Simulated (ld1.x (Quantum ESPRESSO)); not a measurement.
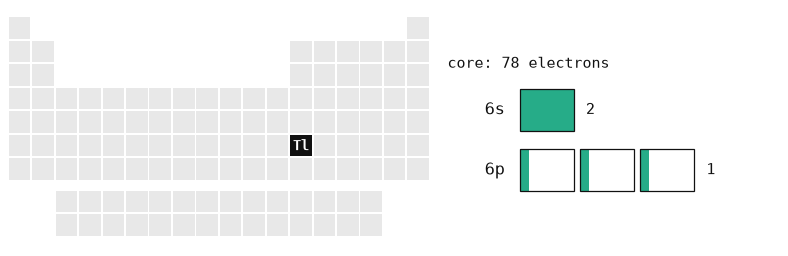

*Left, the place of thallium in the periodic table; right, the valence shells of the reference configuration: a box for each of the 2l + 1 orbitals, shaded by the share of the shell that is filled, with the electron count at the right.*

**Tl: pseudopotential generation (part 1 of 2)**

System: thallium (Tl, Z = 81), core [Xe] 4f14 5d10, reference valence 6s2 6p1, valence charge 3.
Method: TM potential, PBE, fully relativistic, made with ld1.x (Quantum ESPRESSO) 7.5.

**Results in brief**

- outcome: generated; no spin-orbit splitting in 6p; the pseudo-atom misses its reference levels by up to 0.76 eV (6p)
- reference test: the pseudo-atom misses its own reference levels by up to 0.76 eV
- cutoffs needed: 25 Ry and 60 Ry (the cutoffs, on a coarse ladder, from which the occupation-weighted sum of valence levels, in a spherical-Bessel basis at the reference potential, stays within 10 and 1 mRy of its value at 400 Ry); ghost states and empty shells don't enter this sum
- ghost test: no ghost state below the valence levels in the s, p1/2, p3/2, d, f channels (spherical-Bessel basis up to 400 Ry, 20 bohr box)
- largest excitation error: +214 meV (all-electron minus pseudo) for 6s1 6p0, out of 7 test configurations
- range over which the phases arctan(r u′/u) at the test radius agree within 0.05 rad (a looser test near the poles than one of phase shifts): s: up to about 1.5 Ry; p1/2: not judged, since its reference level lies on a steep step; p3/2: not judged, since its reference level lies on a steep step
- hardware: 1 CPU thread, shared host
- wall time: 1.7 s

**Notes**

The potential has no spin-orbit splitting in 6p, whose channel is the local potential: both pseudo levels lie at −0.1751 Ry, against −0.2313 and −0.1551 Ry all-electron.

**Input file**
```
 &input
   title='Tl', zed=81., rel=2, dft='PBE', iswitch=3,
   config='[Xe] 4f14 5d10 6s2 6p1', rel_dist='average',
   nld=3, rlderiv=2.55, eminld=-3.0, emaxld=5.0, deld=0.02
 /
 &inputp
   pseudotype=2, tm=.true., lloc=1,
   nlcc=.false.,
   file_pseudopw='Tl.UPF', file_wfcaegen='ae.wfc', file_wfcncgen='nc.wfc', file_beta='beta', file_chi='chi'
 /
2
6S  1  0   2.00   0.00  1.75  1.75  0.0
6P  2  1   1.00   0.00  2.35  2.35  0.0
 &test
   configts(1)='6s2 6p1'
 /
```

**Input of the test run**
```
 &input
   title='Tl', zed=81., rel=2, dft='PBE', iswitch=2,
   config='[Xe] 4f14 5d10 6s2 6p1', rel_dist='average'
 /
 &test
   file_pseudo='Tl.UPF', nconf=8,
   configts(1)='6s2 6p1',
   configts(2)='6s2 6p0',
   configts(3)='6s1 6p0',
   configts(4)='6s2 6p0.5',
   configts(5)='6s0 6p3',
   configts(6)='6s2 6p1.3',
   configts(7)='6s1 6p2',
   configts(8)='6s1 6p1'
 /
```

Command:
```bash
ld1.x < Tl.in > Tl.out
```

**Output**
```
     Program LD1 v.7.5
     --------------------------- All-electron run ----------------------------

     Tl
     dirac relativistic calculation

     atomic number is 81.00
     dft =PBE   lsd =0 sic =0 latt =0  beta=0.20 tr2=1.0E-14
     Exchange-correlation= PBE
                           (   1   4   3   4   0   0   0)
     mesh =1281 r(mesh) = 100.03807 a.u. xmin = -7.00 dx = 0.01250
     1 Ry =  13.60569312 eV, c = 137.03599908

     n l j   nl                  e(Ry)          e(Ha)          e(eV)
     Spin orbit split results
     1 0 0.5 1S 1( 2.00)     -6283.4304     -3141.7152    -85490.4263
     2 0 0.5 2S 1( 2.00)     -1117.7709      -558.8854    -15208.0475
     2 1 0.5 2P 1( 2.00)     -1072.7581      -536.3790    -14595.6175
     2 1 1.5 2P 1( 4.00)      -920.9091      -460.4546    -12529.6071
     3 0 0.5 3S 1( 2.00)      -266.7651      -133.3826     -3629.5247
     3 1 0.5 3P 1( 2.00)      -246.5122      -123.2561     -3353.9689
     3 1 1.5 3P 1( 4.00)      -212.7526      -106.3763     -2894.6466
     4 0 0.5 4S 1( 2.00)       -59.5351       -29.7676      -810.0164
     4 1 0.5 4P 1( 2.00)       -50.8161       -25.4080      -691.3882
     4 1 1.5 4P 1( 4.00)       -42.6088       -21.3044      -579.7218
     3 2 1.5 3D 1( 4.00)      -179.4226       -89.7113     -2441.1683
     3 2 2.5 3D 1( 6.00)      -172.2150       -86.1075     -2343.1039
     5 0 0.5 5S 1( 2.00)        -9.5995        -4.7997      -130.6073
     5 1 0.5 5P 1( 2.00)        -6.6767        -3.3384       -90.8416
     5 1 1.5 5P 1( 4.00)        -5.1909        -2.5955       -70.6262
     4 2 1.5 4D 1( 4.00)       -28.4047       -14.2024      -386.4658
     4 2 2.5 4D 1( 6.00)       -26.8739       -13.4370      -365.6381
     4 3 2.5 4F 1( 6.00)        -8.5406        -4.2703      -116.2004
     4 3 3.5 4F 1( 8.00)        -8.2026        -4.1013      -111.6019
     5 2 1.5 5D 1( 4.00)        -1.2329        -0.6165       -16.7751
     5 2 2.5 5D 1( 6.00)        -1.0716        -0.5358       -14.5795
     6 0 0.5 6S 1( 2.00)        -0.6998        -0.3499        -9.5208
     6 1 0.5 6P 1( 0.33)        -0.2313        -0.1157        -3.1470
     6 1 1.5 6P 1( 0.67)        -0.1551        -0.0776        -2.1108
     Averaged results
     1 0     1S 1( 2.00)     -6283.4304     -3141.7152    -85490.4263
     2 0     2S 1( 2.00)     -1117.7709      -558.8854    -15208.0475
     2 1     2P 1( 6.00)      -971.5255      -485.7627    -13218.2772
     3 0     3S 1( 2.00)      -266.7651      -133.3826     -3629.5247
     3 1     3P 1( 6.00)      -224.0058      -112.0029     -3047.7540
     4 0     4S 1( 2.00)       -59.5351       -29.7676      -810.0164
     4 1     4P 1( 6.00)       -45.3445       -22.6723      -616.9439
     3 2     3D 1(10.00)      -175.0980       -87.5490     -2382.3296
     5 0     5S 1( 2.00)        -9.5995        -4.7997      -130.6073
     5 1     5P 1( 6.00)        -5.6862        -2.8431       -77.3646
     4 2     4D 1(10.00)       -27.4862       -13.7431      -373.9692
     4 3     4F 1(14.00)        -8.3474        -4.1737      -113.5727
     5 2     5D 1(10.00)        -1.1361        -0.5681       -15.4577
     6 0     6S 1( 2.00)        -0.6998        -0.3499        -9.5208
     6 1     6P 1( 1.00)        -0.1805        -0.0903        -2.4562

     final scf error:  6.3E-15 reached in  37 iterations

     Etot =  -40577.732875 Ry,  -20288.866437 Ha, -552088.181124 eV

     Ekin =   47041.280243 Ry,   23520.640122 Ha,  640029.223101 eV
     Encl = -102559.501488 Ry,  -51279.750744 Ha,-1395393.104093 eV
     Eh   =   15704.361728 Ry,    7852.180864 Ha,  213668.726361 eV
     Exc  =    -763.873358 Ry,    -381.936679 Ha,  -10393.026493 eV

     normalization and overlap integrals

     s(1S/1S) =  1.000000  <r> =   0.0163  <r2> =    0.0004  r(max) =   0.0100
     s(2S/2S) =  1.000000  <r> =   0.0680  <r2> =    0.0055  r(max) =   0.0582
     s(2P/2P) =  1.000000  <r> =   0.0559  <r2> =    0.0039  r(max) =   0.0431
     s(2P/2P) =  1.000000  <r> =   0.0647  <r2> =    0.0051  r(max) =   0.0507
     s(3S/3S) =  1.000000  <r> =   0.1770  <r2> =    0.0360  r(max) =   0.1642
     s(3P/3P) =  1.000000  <r> =   0.1674  <r2> =    0.0327  r(max) =   0.1523
     s(3P/3P) =  1.000000  <r> =   0.1835  <r2> =    0.0391  r(max) =   0.1683
     s(4S/4S) =  1.000000  <r> =   0.3914  <r2> =    0.1731  r(max) =   0.3699
     s(4P/4P) =  1.000000  <r> =   0.3931  <r2> =    0.1760  r(max) =   0.3653
     s(4P/4P) =  1.000000  <r> =   0.4274  <r2> =    0.2077  r(max) =   0.3987
     s(3D/3D) =  1.000000  <r> =   0.1595  <r2> =    0.0299  r(max) =   0.1311
     s(3D/3D) =  1.000000  <r> =   0.1644  <r2> =    0.0316  r(max) =   0.1344
     s(5S/5S) =  1.000000  <r> =   0.8778  <r2> =    0.8642  r(max) =   0.8131
     s(5P/5P) =  1.000000  <r> =   0.9419  <r2> =    1.0016  r(max) =   0.8547
     s(5P/5P) =  1.000000  <r> =   1.0364  <r2> =    1.2139  r(max) =   0.9329
     s(4D/4D) =  1.000000  <r> =   0.4334  <r2> =    0.2171  r(max) =   0.3889
     s(4D/4D) =  1.000000  <r> =   0.4445  <r2> =    0.2281  r(max) =   0.3987
     s(4F/4F) =  1.000000  <r> =   0.4645  <r2> =    0.2594  r(max) =   0.3563
     s(4F/4F) =  1.000000  <r> =   0.4710  <r2> =    0.2667  r(max) =   0.3608
     s(5D/5D) =  1.000000  <r> =   1.3587  <r2> =    2.1692  r(max) =   1.0975
     s(5D/5D) =  1.000000  <r> =   1.4159  <r2> =    2.3646  r(max) =   1.1253
     s(6S/6S) =  1.000000  <r> =   2.4806  <r2> =    7.0348  r(max) =   2.0762
     s(6P/6P) =  1.000000  <r> =   3.4129  <r2> =   13.7846  r(max) =   2.6001
     s(6P/6P) =  1.000000  <r> =   4.0534  <r2> =   19.5726  r(max) =   3.0589

     ------------------------ End of All-electron run ------------------------

     --------------------- Generating NC pseudopotential ---------------------

      Generating local pot.: lloc=1, j= 0.50, matching radius rcloc =   2.3500

      Generating local pot.: lloc=1, j= 1.50, matching radius rcloc =   2.3500

     Fully relativistic calculation: |psi|^2

     Wfc 6S LC norm =  0.99991618 SC norm =  0.00008070 missing  0.00000312

      Wfc   6S  rcut= 1.743  Using Troullier-Martins method

     ------------------- End of pseudopotential generation -------------------

     --------------------------- All-electron run ----------------------------

     Tl
     dirac relativistic calculation

     atomic number is 81.00
     dft =PBE   lsd =0 sic =0 latt =0  beta=0.20 tr2=1.0E-14
     Exchange-correlation= PBE
                           (   1   4   3   4   0   0   0)
     mesh =1281 r(mesh) = 100.03807 a.u. xmin = -7.00 dx = 0.01250
     1 Ry =  13.60569312 eV, c = 137.03599908

     n l j   nl                  e(Ry)          e(Ha)          e(eV)
     Spin orbit split results
     1 0 0.5 1S 1( 2.00)     -6283.4304     -3141.7152    -85490.4263
     2 0 0.5 2S 1( 2.00)     -1117.7709      -558.8854    -15208.0475
     2 1 0.5 2P 1( 2.00)     -1072.7581      -536.3790    -14595.6175
     2 1 1.5 2P 1( 4.00)      -920.9091      -460.4546    -12529.6071
     3 0 0.5 3S 1( 2.00)      -266.7651      -133.3826     -3629.5247
     3 1 0.5 3P 1( 2.00)      -246.5122      -123.2561     -3353.9689
     3 1 1.5 3P 1( 4.00)      -212.7526      -106.3763     -2894.6466
     4 0 0.5 4S 1( 2.00)       -59.5351       -29.7676      -810.0164
     4 1 0.5 4P 1( 2.00)       -50.8161       -25.4080      -691.3882
     4 1 1.5 4P 1( 4.00)       -42.6088       -21.3044      -579.7218
     3 2 1.5 3D 1( 4.00)      -179.4226       -89.7113     -2441.1683
     3 2 2.5 3D 1( 6.00)      -172.2150       -86.1075     -2343.1039
     5 0 0.5 5S 1( 2.00)        -9.5995        -4.7997      -130.6073
     5 1 0.5 5P 1( 2.00)        -6.6767        -3.3384       -90.8416
     5 1 1.5 5P 1( 4.00)        -5.1909        -2.5955       -70.6262
     4 2 1.5 4D 1( 4.00)       -28.4047       -14.2024      -386.4658
     4 2 2.5 4D 1( 6.00)       -26.8739       -13.4370      -365.6381
     4 3 2.5 4F 1( 6.00)        -8.5406        -4.2703      -116.2004
     4 3 3.5 4F 1( 8.00)        -8.2026        -4.1013      -111.6019
     5 2 1.5 5D 1( 4.00)        -1.2329        -0.6165       -16.7751
     5 2 2.5 5D 1( 6.00)        -1.0716        -0.5358       -14.5795
     6 0 0.5 6S 1( 2.00)        -0.6998        -0.3499        -9.5208
     6 1 0.5 6P 1( 0.33)        -0.2313        -0.1157        -3.1470
     6 1 1.5 6P 1( 0.67)        -0.1551        -0.0776        -2.1108
     Averaged results
     1 0     1S 1( 2.00)     -6283.4304     -3141.7152    -85490.4263
     2 0     2S 1( 2.00)     -1117.7709      -558.8854    -15208.0475
     2 1     2P 1( 6.00)      -971.5255      -485.7627    -13218.2772
     3 0     3S 1( 2.00)      -266.7651      -133.3826     -3629.5247
     3 1     3P 1( 6.00)      -224.0058      -112.0029     -3047.7540
     4 0     4S 1( 2.00)       -59.5351       -29.7676      -810.0164
     4 1     4P 1( 6.00)       -45.3445       -22.6723      -616.9439
     3 2     3D 1(10.00)      -175.0980       -87.5490     -2382.3296
     5 0     5S 1( 2.00)        -9.5995        -4.7997      -130.6073
     5 1     5P 1( 6.00)        -5.6862        -2.8431       -77.3646
     4 2     4D 1(10.00)       -27.4862       -13.7431      -373.9692
     4 3     4F 1(14.00)        -8.3474        -4.1737      -113.5727
     5 2     5D 1(10.00)        -1.1361        -0.5681       -15.4577
     6 0     6S 1( 2.00)        -0.6998        -0.3499        -9.5208
     6 1     6P 1( 1.00)        -0.1805        -0.0903        -2.4562

     final scf error:  6.3E-15 reached in  37 iterations

     Etot =  -40577.732875 Ry,  -20288.866437 Ha, -552088.181124 eV

     Ekin =   47041.280243 Ry,   23520.640122 Ha,  640029.223101 eV
     Encl = -102559.501488 Ry,  -51279.750744 Ha,-1395393.104093 eV
     Eh   =   15704.361728 Ry,    7852.180864 Ha,  213668.726361 eV
     Exc  =    -763.873358 Ry,    -381.936679 Ha,  -10393.026493 eV

     normalization and overlap integrals

     s(1S/1S) =  1.000000  <r> =   0.0163  <r2> =    0.0004  r(max) =   0.0100
     s(2S/2S) =  1.000000  <r> =   0.0680  <r2> =    0.0055  r(max) =   0.0582
     s(2P/2P) =  1.000000  <r> =   0.0559  <r2> =    0.0039  r(max) =   0.0431
     s(2P/2P) =  1.000000  <r> =   0.0647  <r2> =    0.0051  r(max) =   0.0507
     s(3S/3S) =  1.000000  <r> =   0.1770  <r2> =    0.0360  r(max) =   0.1642
     s(3P/3P) =  1.000000  <r> =   0.1674  <r2> =    0.0327  r(max) =   0.1523
     s(3P/3P) =  1.000000  <r> =   0.1835  <r2> =    0.0391  r(max) =   0.1683
     s(4S/4S) =  1.000000  <r> =   0.3914  <r2> =    0.1731  r(max) =   0.3699
     s(4P/4P) =  1.000000  <r> =   0.3931  <r2> =    0.1760  r(max) =   0.3653
     s(4P/4P) =  1.000000  <r> =   0.4274  <r2> =    0.2077  r(max) =   0.3987
     s(3D/3D) =  1.000000  <r> =   0.1595  <r2> =    0.0299  r(max) =   0.1311
     s(3D/3D) =  1.000000  <r> =   0.1644  <r2> =    0.0316  r(max) =   0.1344
     s(5S/5S) =  1.000000  <r> =   0.8778  <r2> =    0.8642  r(max) =   0.8131
     s(5P/5P) =  1.000000  <r> =   0.9419  <r2> =    1.0016  r(max) =   0.8547
     s(5P/5P) =  1.000000  <r> =   1.0364  <r2> =    1.2139  r(max) =   0.9329
     s(4D/4D) =  1.000000  <r> =   0.4334  <r2> =    0.2171  r(max) =   0.3889
     s(4D/4D) =  1.000000  <r> =   0.4445  <r2> =    0.2281  r(max) =   0.3987
     s(4F/4F) =  1.000000  <r> =   0.4645  <r2> =    0.2594  r(max) =   0.3563
     s(4F/4F) =  1.000000  <r> =   0.4710  <r2> =    0.2667  r(max) =   0.3608
     s(5D/5D) =  1.000000  <r> =   1.3587  <r2> =    2.1692  r(max) =   1.0975
     s(5D/5D) =  1.000000  <r> =   1.4159  <r2> =    2.3646  r(max) =   1.1253
     s(6S/6S) =  1.000000  <r> =   2.4806  <r2> =    7.0348  r(max) =   2.0762
     s(6P/6P) =  1.000000  <r> =   3.4129  <r2> =   13.7846  r(max) =   2.6001
     s(6P/6P) =  1.000000  <r> =   4.0534  <r2> =   19.5726  r(max) =   3.0589

     ------------------------ End of All-electron run ------------------------

     Computing logarithmic derivative in   2.55185
     Computing logarithmic derivative in   2.55185
     Computing the partial wave expansion
     R is outside the sphere for l=    0 j= 0.50
       no projector for channel:   1
       no projector for channel:   1

     ---------------------- Testing the pseudopotential ----------------------

     Tl
     dirac relativistic calculation

     atomic number is 81.00   valence charge is  3.00
     dft =PBE   lsd =0 sic =0 latt =0  beta=0.20 tr2=1.0E-14
     mesh =1281 r(mesh) = 100.03807 xmin = -7.00 dx = 0.01250

     n l  j  nl             e AE (Ry)       e PS (Ry)    De AE-PS (Ry)
     1 0 0.5 6S   1( 2.00)       -0.69977       -0.69976       -0.00000
     2 1 0.5 6P   1( 0.33)       -0.23130       -0.17512       -0.05619  !
     2 1 1.5 6P   1( 0.67)       -0.15514       -0.17512        0.01998  !

     eps = 1.2E-15  iter = 10

     Etot =  -40577.732875 Ry,  -20288.866437 Ha, -552088.181124 eV
     Etotps =    -4.042800 Ry,      -2.021400 Ha,     -55.005091 eV

     Ekin =       1.319405 Ry,       0.659702 Ha,      17.951413 eV
     Encl =      -6.454958 Ry,      -3.227479 Ha,     -87.824183 eV
     Ehrt =       2.808041 Ry,       1.404020 Ha,      38.205337 eV
     Ecxc =      -1.182393 Ry,      -0.591196 Ha,     -16.087270 eV
     Epseu=      -0.532894 Ry,      -0.266447 Ha,      -7.250388 eV

     ---------------------- End of pseudopotential test ----------------------
```

**Output of the test run (extracts)**
```
     ---------------------- Testing the pseudopotential ----------------------

     Tl
     dirac relativistic calculation

     atomic number is 81.00   valence charge is  3.00
     dft =PBE   lsd =0 sic =0 latt =0  beta=0.20 tr2=1.0E-14
     mesh =1281 r(mesh) = 100.03807 xmin = -7.00 dx = 0.01250

     n l  j  nl             e AE (Ry)       e PS (Ry)    De AE-PS (Ry)
     1 0 0.5 6S   1( 2.00)       -0.69977       -0.69976       -0.00000
     2 1 0.5 6P   1( 0.33)       -0.23130       -0.17512       -0.05619  !
     2 1 1.5 6P   1( 0.67)       -0.15514       -0.17512        0.01998  !

     eps = 1.2E-15  iter = 10

     Etot =  -40577.732875 Ry,  -20288.866438 Ha, -552088.181125 eV
     Etotps =    -4.042800 Ry,      -2.021400 Ha,     -55.005091 eV

     Ekin =       1.319405 Ry,       0.659702 Ha,      17.951413 eV
     Encl =      -6.454958 Ry,      -3.227479 Ha,     -87.824183 eV
     Ehrt =       2.808041 Ry,       1.404020 Ha,      38.205337 eV
     Ecxc =      -1.182393 Ry,      -0.591196 Ha,     -16.087270 eV
     Epseu=      -0.532894 Ry,      -0.266447 Ha,      -7.250388 eV

     ---------------------- End of pseudopotential test ----------------------

     ---------------------- Testing the pseudopotential ----------------------

     Tl
     dirac relativistic calculation

     atomic number is 81.00   valence charge is  3.00
     dft =PBE   lsd =0 sic =0 latt =0  beta=0.20 tr2=1.0E-14
     mesh =1281 r(mesh) = 100.03807 xmin = -7.00 dx = 0.01250

     n l  j  nl             e AE (Ry)       e PS (Ry)    De AE-PS (Ry)
     1 0 0.5 6S   1( 2.00)       -1.19881       -1.19642       -0.00239
     2 1 0.5 6P   1( 0.00)       -0.68194       -0.59502       -0.08692  !
     2 1 1.5 6P   1( 0.00)       -0.57553       -0.59502        0.01950  !

     eps = 4.7E-15  iter = 11

     Etot =  -40577.345331 Ry,  -20288.672665 Ha, -552082.908317 eV
     Etotps =    -3.664944 Ry,      -1.832472 Ha,     -49.864099 eV
     dEtot_ae =       0.387544 Ry
     dEtot_ps =       0.377856 Ry,   Delta E=       0.009688 Ry

     Ekin =       1.004617 Ry,       0.502308 Ha,      13.668510 eV
     Encl =      -4.758466 Ry,      -2.379233 Ha,     -64.742222 eV
     Ehrt =       1.515178 Ry,       0.757589 Ha,      20.615045 eV
     Ecxc =      -0.853027 Ry,      -0.426513 Ha,     -11.606021 eV
     Epseu=      -0.573246 Ry,      -0.286623 Ha,      -7.799411 eV

     ---------------------- End of pseudopotential test ----------------------

     ---------------------- Testing the pseudopotential ----------------------

     Tl
     dirac relativistic calculation

     atomic number is 81.00   valence charge is  3.00
     dft =PBE   lsd =0 sic =0 latt =0  beta=0.20 tr2=1.0E-14
     mesh =1281 r(mesh) = 100.03807 xmin = -7.00 dx = 0.01250

     n l  j  nl             e AE (Ry)       e PS (Ry)    De AE-PS (Ry)
     1 0 0.5 6S   1( 1.00)       -1.86441       -1.84845       -0.01597  !
     2 1 0.5 6P   1( 0.00)       -1.28421       -1.15654       -0.12768  !
     2 1 1.5 6P   1( 0.00)       -1.14115       -1.15654        0.01539  !

     eps = 3.4E-15  iter = 12

     Etot =  -40575.817648 Ry,  -20287.908824 Ha, -552062.123132 eV
     Etotps =    -2.143323 Ry,      -1.071662 Ha,     -29.161399 eV
     dEtot_ae =       1.915227 Ry
     dEtot_ps =       1.899476 Ry,   Delta E=       0.015751 Ry

     Ekin =       0.555940 Ry,       0.277970 Ha,       7.563953 eV
     Encl =      -2.422137 Ry,      -1.211068 Ha,     -32.954848 eV
     Ehrt =       0.398609 Ry,       0.199304 Ha,       5.423346 eV
     Ecxc =      -0.367949 Ry,      -0.183974 Ha,      -5.006196 eV
     Epseu=      -0.307787 Ry,      -0.153893 Ha,      -4.187655 eV

     ---------------------- End of pseudopotential test ----------------------

     ---------------------- Testing the pseudopotential ----------------------

     Tl
     dirac relativistic calculation

     atomic number is 81.00   valence charge is  3.00
     dft =PBE   lsd =0 sic =0 latt =0  beta=0.20 tr2=1.0E-14
     mesh =1281 r(mesh) = 100.03807 xmin = -7.00 dx = 0.01250

     n l  j  nl             e AE (Ry)       e PS (Ry)    De AE-PS (Ry)
     1 0 0.5 6S   1( 2.00)       -0.93583       -0.93532       -0.00051
     2 1 0.5 6P   1( 0.17)       -0.44409       -0.37423       -0.06986  !
     2 1 1.5 6P   1( 0.33)       -0.35312       -0.37423        0.02111  !

     eps = 4.1E-15  iter = 13

     Etot =  -40577.593149 Ry,  -20288.796575 Ha, -552086.280058 eV
     Etotps =    -3.906615 Ry,      -1.953308 Ha,     -53.152210 eV
     dEtot_ae =       0.139726 Ry
     dEtot_ps =       0.136184 Ry,   Delta E=       0.003542 Ry

     Ekin =       1.193174 Ry,       0.596587 Ha,      16.233954 eV
     Encl =      -5.664230 Ry,      -2.832115 Ha,     -77.065773 eV
     Ehrt =       2.142740 Ry,       1.071370 Ha,      29.153458 eV
     Ecxc =      -1.027008 Ry,      -0.513504 Ha,     -13.973155 eV
     Epseu=      -0.551291 Ry,      -0.275645 Ha,      -7.500695 eV

     ---------------------- End of pseudopotential test ----------------------
```

(Continued in part 2.)
